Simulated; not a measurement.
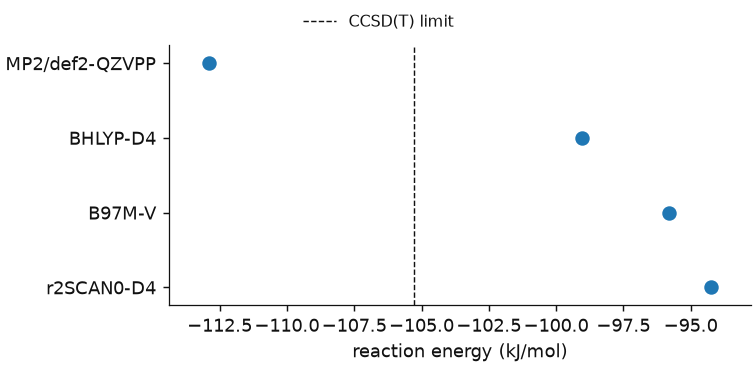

Electronic reaction energy of InH₂SeCl ([Cl][InH][SeH]) + C₂H₇AlBF (CC(F)[BH][AlH2]) → InHSeClF ([F][In]([Cl])[SeH]) + C₂H₈AlB (CC[BH][AlH2]) (SMILES in brackets) at several levels (functionals in def2-TZVPP unless a basis is named), isolated molecules at PBE0-D4 triple-zeta geometries, minima by their frequencies, no zero-point or thermal terms. The line is frozen-core CCSD(T) at the basis limit (MP2 extrapolated from triple and quadruple zeta, plus CCSD(T) less MP2 in a smaller set). The distance of MP2/def2-QZVPP to the limit includes basis error. Core potentials past Kr. The limit lies 6.2 kJ/mol from CCSD(T)/def2-TZVPP, so the line itself is uncertain by a part of that.

> What range do the values span, the line included?

From −112.9 kJ/mol (MP2/def2-QZVPP) to −94.2 kJ/mol (r2SCAN0-D4).

> What do zero-point energy and temperature add?

Zero-point change 5.3 kJ/mol; at 298.15 K and 1 bar the CCSD(T) limit plus thermal terms gives an enthalpy of reaction of −97.1 and a free energy of −107.4 kJ/mol (harmonic PBE0-D4 modes, ideal gas).

Caveats: no scalar relativity up to krypton; outer-core shells are correlated without core-valence functions, which makes the correlated values less sure; spin-orbit coupling is left out, and with In it can shift these values; one conformer of each flexible molecule.
